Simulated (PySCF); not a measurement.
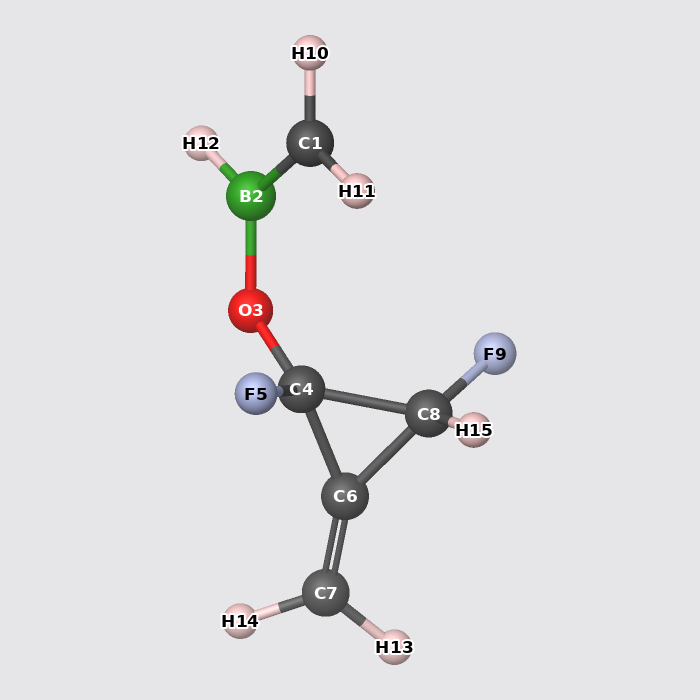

State: neutral, doublet. The computed structure is the end point of a GFN2-xTB optimisation. No frequency run is at hand to confirm it as a minimum. Computed with UKS B3LYP, pcH-1 on B C F H O, non-relativistic (PySCF 2.14.0). Fermi-contact and spin-dipolar terms alone, no spin-orbit part.

Question. Which nucleus has the largest dipolar (anisotropic) hyperfine coupling?

Answer. 13C at C1: principal values −69.3, −68.7, 138.0 MHz.

List the isotropic and dipolar parts for the nuclei with the largest dipolar parts, one of each equivalent set.

| atom | isotope | a_iso (MHz) | dipolar part (MHz) |
| --- | --- | --- | --- |
| C1 | 13C | 59.8 | −69.3, −68.7, 138.0 |
| H10 | 1H | −53.5 | −33.4, −1.6, 35.0 |
| H11 | 1H | −53.0 | −33.2, −1.7, 34.9 |
| O3 | 17O | −7.0 | −19.2, 9.1, 10.1 |
| F5 | 19F | −3.3 | −8.9, −3.9, 12.8 |
| B2 | 11B | −20.3 | −9.3, −1.4, 10.7 |
| F9 | 19F | 3.9 | −5.1, −4.9, 10.0 |
| H12 | 1H | −8.2 | −6.5, −3.4, 10.0 |

The geometry is semi-empirical. Around B such bond lengths and angles can be off by a tenth of an ångström or more and by several degrees, and values that hang on the shape move with them.

The PySCF run behind this (15 atoms in its input) took 54 s on one thread of Intel Xeon 6975P-C, with a peak memory of 0.97 GiB. The host was shared with other jobs.
